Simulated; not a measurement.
Input

```
crystal:
  periodic: [false, false, false]
  atoms:
    - {symbol: Sn, position_ang: [-0.376561, 1.716295, 0.928341]}
    - {symbol: O, position_ang: [0.726352, -0.450481, -0.974390]}
    - {symbol: C, position_ang: [0.041813, -1.671275, -0.786278]}
    - {symbol: H, position_ang: [-1.603651, 1.311695, -0.178528]}
    - {symbol: H, position_ang: [0.989802, 2.370534, 0.152700]}
    - {symbol: H, position_ang: [-0.997621, 2.911360, 1.991032]}
    - {symbol: H, position_ang: [1.657362, -0.586080, -0.784112]}
    - {symbol: H, position_ang: [0.052209, 0.365413, 1.877834]}
    - {symbol: H, position_ang: [0.111495, -2.028843, 0.247704]}
    - {symbol: H, position_ang: [-1.007973, -1.484700, -1.013543]}
    - {symbol: H, position_ang: [0.406773, -2.453817, -1.460759]}
basis:
  gaussian: {orbitals: def2-TZVPP}
hamiltonian: {xc: pbe0, dispersion: d4}
output: {orbitals: {seedname: orbitals}}
```

Launched as:

```sh
dft run in.yaml --threads 4 --pin off --events-out ev --progress --plain --max-ram 9574MiB
```

The product side of a reaction path; geometry: PBE0-D4/def2-TZVP; core potentials replace the inner electrons of Sn.

Computed with an electronic-structure code, RKS PBE0-D4/def2-TZVPP.

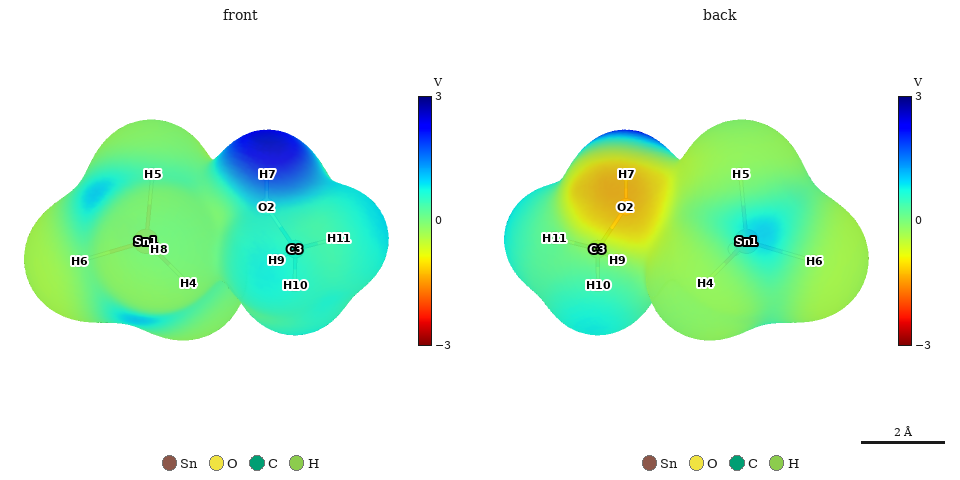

H$_{4}$Sn···CH$_{4}$O. The electrostatic potential painted on the density surface at 0.002 e/bohr³, seen from the front and from behind; red is negative and blue positive.

Q: Where is the surface potential most negative and most positive?

A: The most negative region (about −1.3 V) lies over O2, the most positive (about +2.5 V) over H7. O2 is a likely acceptor of a hydrogen bond.

Cost: the PBE0-D4/def2-TZVPP run behind this (11 atoms in its input) took 1.6 s (wall time) on 4 threads of Arm Neoverse V2. The host was shared, so the time is rough. The program was a development build.
